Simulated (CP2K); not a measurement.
# The C K edge of 2-carboxyfuran in the gas phase

The C K edge of one free molecule of 2-carboxyfuran (C₅H₄O₃), computed by linear-response time-dependent DFT in CP2K (PBE with 45 % exact exchange, aug-cc-pVDZ basis) at a relaxed geometry; the core level is corrected by the GW2X method. Each line is drawn as a Gaussian of 0.4 eV full width. Dashed lines mark the ionisation thresholds.

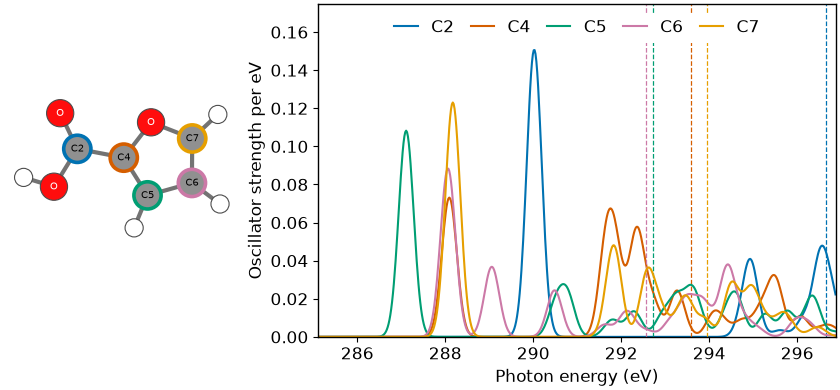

The first maxima lie at 287.1 eV for C5 (bonded to two C and H), 288.1 eV for C6 (bonded to two C and H), 288.1 eV for C4 (bonded to two C and O), 288.2 eV for C7 (bonded to C, O and H) and 290.0 eV for C2 (bonded to C and two O). The level of C2 is the deepest: its ionisation energy, 296.7 eV, exceeds that of C6 by 4.1 eV. Against measured spectra such C 1s lines come out up to 2.5 eV too high, by how much varies from molecule to molecule. Vibrations aren't included. Above the threshold the continuum is cut into single lines by the finite basis, so their positions mean little.

Cost of the run (CP2K, core-level spectrum, PBEh(45%), all-electron, C5H4O3, 12 atoms, basis aug-cc-pVDZ): 54 s of wall time on 2 threads of Arm Neoverse V2, shared host.
